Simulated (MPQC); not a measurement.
**GaH2O (SMILES [OH][GaH]): levels of theory compared**

We compute a comparison of 3 runs (UHF/def2-SVP, UPBE0/6-31G, UPBE0/def2-SVP) of GaH2O. 

The results are computed with MPQC 2.3.1.

## (1) The molecule

The species is GaH2O (4 atoms), meant as a doublet with charge 0. SMILES: `[OH][GaH]`. Geometry: a GFN2-xTB relaxation, a rough one for these elements and not checked as a minimum.

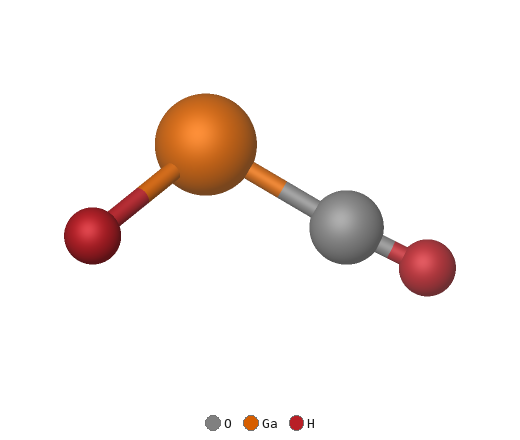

Viewed from a chosen angle; oxygen grey, gallium orange, hydrogen red.

## (2) Energy and gradient at UHF/def2-SVP (run 1)

The input, input.in:

```
molecule<Molecule>: (
    symmetry = c1
    unit = angstrom
    { atoms geometry } = {
        O  [ -0.030910      -0.807480       0.304090 ]
        Ga [ 0.753440       0.713680       0.141830 ]
        H  [ -0.402600      -1.673580       0.437400 ]
        H  [ -0.319930       1.767380      -0.883320 ]
    }
)
basis<GaussianBasisSet>: (
    name = "def2-SVP"
    molecule = $:molecule
    basisdir = "."
    puream = yes
)
mpqc: (
    checkpoint = no
    savestate = no
    restart = no
    do_energy = yes
    do_gradient = yes
    optimize = no
    mole<UHF>: (
        molecule = $:molecule
        basis = $:basis
        total_charge = 0
        multiplicity = 2
        memory = 1000000000
        print_evals = yes
        maxiter = 120
        value_accuracy = 1e-08
        guess_wavefunction<UHF>: (
            molecule = $:molecule
            total_charge = 0
            multiplicity = 2
            memory = 1000000000
            value_accuracy = 1e-3
            basis<GaussianBasisSet>: (
                name = "3-21G"
                molecule = $:molecule
            )
        )
    )
)
```

The basis set def2-SVP is read from a file made from the Basis Set Exchange's data (not shown).

The run is started by

```bash
$ mpqc -o input.out input.in
```

Log:

```text
MPQC: Massively Parallel Quantum Chemistry
[...]
      USCF::init: total charge = 0
[...]
      iter     1 energy = -1981.6372292134 delta = 4.04693e-01
[...]
  <S^2>      = 0.784250
  total scf energy = -1998.9375946679
[...]
Value of the MolecularEnergy: -1998.9375946679
  Gradient of the MolecularEnergy:
      1    0.0150421117
      2    0.0353109087
      3   -0.0055380195
      4    0.0149418671
      5   -0.0301511058
      6    0.0204362405
      7   -0.0098167186
      8   -0.0176740224
      9    0.0014674034
     10   -0.0201672602
     11    0.0125142195
     12   -0.0163656244
[...]
      symmetry = c1
[...]
      nbasis = 56
[...]
    nalpha = 21
    nbeta = 20
[...]
```

Run time: 5.4 s. Hardware: 1 thread of Arm Neoverse V1, shared host; peak memory 0.22 GiB.

## (3) Energy and gradient at UPBE0/6-31G (run 2)

The input, mol.in:

```
molecule<Molecule>: (
  symmetry = c1
  unit = angstrom
  { atoms geometry } = {
    O  [ -0.030910 -0.807480 0.304090 ]
    Ga [ 0.753440 0.713680 0.141830 ]
    H  [ -0.402600 -1.673580 0.437400 ]
    H  [ -0.319930 1.767380 -0.883320 ]
  }
)
basis<GaussianBasisSet>: (
  name = "6-31G"
  molecule = $:molecule
  basisdir = "."
  puream = yes
)
mpqc: (
  checkpoint = no
  savestate = no
  restart = no
  do_energy = yes
  do_gradient = yes
  optimize = no
  mole<UKS>: (
    molecule = $:molecule
    basis = $:basis
    total_charge = 0
    multiplicity = 2
    memory = 1000000000
    print_evals = yes
    maxiter = 120
    value_accuracy = 1e-08
    functional<SumDenFunctional>: (
      a0 = 0.25
      coefs = [ 0.75 1 ]
      funcs: [ <PBEXFunctional>: () <PBECFunctional>: () ]
    )
    integrator<RadialAngularIntegrator>: ( grid = xfine )
    guess_wavefunction<UHF>: (
      molecule = $:molecule
      total_charge = 0
      multiplicity = 2
      memory = 1000000000
      value_accuracy = 1e-3
      basis<GaussianBasisSet>: (
        name = "STO-3G"
        molecule = $:molecule
      )
    )
  )
)
```

The basis set 6-31G is read from a file made from the Basis Set Exchange's data (not shown).

The run is started by

```bash
$ mpqc -o mol.out mol.in
```

Log:

```text
MPQC: Massively Parallel Quantum Chemistry
[...]
      USCF::init: total charge = 0
[...]
      iter     1 energy = -1974.9831354355 delta = 5.17918e-01
[...]
  WARNING: BeckeIntegrationWeight usually uses the atomic maximum
           probability radius, however this is not available for
[...]
  Integrated electron density error = 0.001619275877
  iter     1 energy = -1998.0352925449 delta = 3.09056e-01
[...]
  Integrated electron density error = 0.000000704637
  iter    33 energy = -2000.5435563156 delta = 3.27174e-08
  Integrated electron density error = 0.000000704640
  iter    34 energy = -2000.5435563155 delta = 1.92718e-08
  Integrated electron density error = 0.000000704639
  iter    35 energy = -2000.5435563156 delta = 1.41051e-08
[...]
  <S^2>      = 0.759577
  total scf energy = -2000.5435563156
[...]
  Integrated electron density error = 0.000000699520
  Total Gradient:
[...]
Value of the MolecularEnergy: -2000.5435563156
  Gradient of the MolecularEnergy:
      1    0.0066420154
      2    0.0121927003
      3   -0.0010221723
      4    0.0090297983
      5   -0.0245263791
      6    0.0147799480
      7   -0.0010653964
      8    0.0027047107
      9   -0.0016785577
     10   -0.0146064173
     11    0.0096289680
     12   -0.0120792179
[...]
        symmetry = c1
[...]
        nbasis = 40
[...]
      nalpha = 21
      nbeta = 20
[...]
```

It took 41 s on 1 thread of Arm Neoverse V1, shared host.

## (4) Energy and forces at UPBE0/def2-SVP (run 3)

The input, run.in:

```
% emacs should use -*- KeyVal -*- mode
molecule<Molecule>: (
  symmetry = c1
  unit = angstrom
  { atoms geometry } = {
    O  [ -0.030910 -0.807480 0.304090 ]
    Ga [ 0.753440 0.713680 0.141830 ]
    H  [ -0.402600 -1.673580 0.437400 ]
    H  [ -0.319930 1.767380 -0.883320 ]
  }
)
basis<GaussianBasisSet>: (
  name = "def2-SVP"
  molecule = $:molecule
  basisdir = "."
  puream = yes
)
mpqc: (
  checkpoint = no
  savestate = no
  restart = no
  do_energy = yes
  do_gradient = yes
  optimize = no
  mole<UKS>: (
    molecule = $:molecule
    basis = $:basis
    total_charge = 0
    multiplicity = 2
    memory = 1000000000
    print_evals = yes
    maxiter = 120
    value_accuracy = 1e-08
    functional<SumDenFunctional>: (
      a0 = 0.25
      coefs = [ 0.75 1 ]
      funcs: [ <PBEXFunctional>: () <PBECFunctional>: () ]
    )
    integrator<RadialAngularIntegrator>: ( grid = xfine )
    guess_wavefunction<UHF>: (
      molecule = $:molecule
      total_charge = 0
      multiplicity = 2
      memory = 1000000000
      value_accuracy = 1e-3
      basis<GaussianBasisSet>: (
        name = "STO-3G"
        molecule = $:molecule
      )
    )
  )
)
```

The basis set def2-SVP is read from a file made from the Basis Set Exchange's data (not shown).

The run is started by

```bash
$ mpqc -o run.out run.in
```

Log:

```text
MPQC: Massively Parallel Quantum Chemistry
[...]
      USCF::init: total charge = 0
[...]
      iter     1 energy = -1974.9831354355 delta = 5.17918e-01
[...]
  WARNING: BeckeIntegrationWeight usually uses the atomic maximum
           probability radius, however this is not available for
[...]
  Integrated electron density error = 0.000749089160
  iter     1 energy = -1998.2782897333 delta = 2.31356e-01
[...]
  Integrated electron density error = -0.000000009328
  iter    33 energy = -2000.5985121396 delta = 2.42894e-08
  Integrated electron density error = -0.000000009327
  iter    34 energy = -2000.5985121396 delta = 1.59987e-08
  Integrated electron density error = -0.000000009328
  iter    35 energy = -2000.5985121397 delta = 1.08051e-08
[...]
  <S^2>      = 0.760846
  total scf energy = -2000.5985121397
[...]
  Integrated electron density error = -0.000000013097
  Total Gradient:
[...]
Value of the MolecularEnergy: -2000.5985121397
  Gradient of the MolecularEnergy:
      1    0.0108026921
      2    0.0181388322
      3   -0.0010682057
      4    0.0078876262
      5   -0.0306685407
      6    0.0165985635
      7   -0.0024495085
      8    0.0010727873
      9   -0.0018013519
     10   -0.0162408098
     11    0.0114569212
     12   -0.0137290059
[...]
        symmetry = c1
[...]
        nbasis = 56
[...]
      nalpha = 21
      nbeta = 20
[...]
```

It took 72 s on 1 thread of Arm Neoverse V1, shared host; peak memory 0.27 GiB.

## (5) Overview of the runs

| run | level | starting guess | integration grid | energy (Eh) | ⟨S²⟩ | largest force (eV/Å) | wall time |
| --- | --- | --- | --- | --- | --- | --- | --- |
| 1 | UHF/def2-SVP | 3-21G | – | -1998.937595 | 0.784 | 2.024 | 5.4 s |
| 2 | UPBE0/6-31G | STO-3G | xfine | -2000.543556 | 0.760 | 1.544 | 41 s |
| 3 | UPBE0/def2-SVP | STO-3G | xfine | -2000.598512 | 0.761 | 1.838 | 72 s |

## (6) Summary of results

| quantity | value |
| --- | --- |
| run 3: total energy | -2000.59851 Eh |
| run 3: ⟨S²⟩ | 0.761 |
| run 3: largest force on an atom | 1.838 eV/Å |

All runs together took 2 min, the longest 72 s.
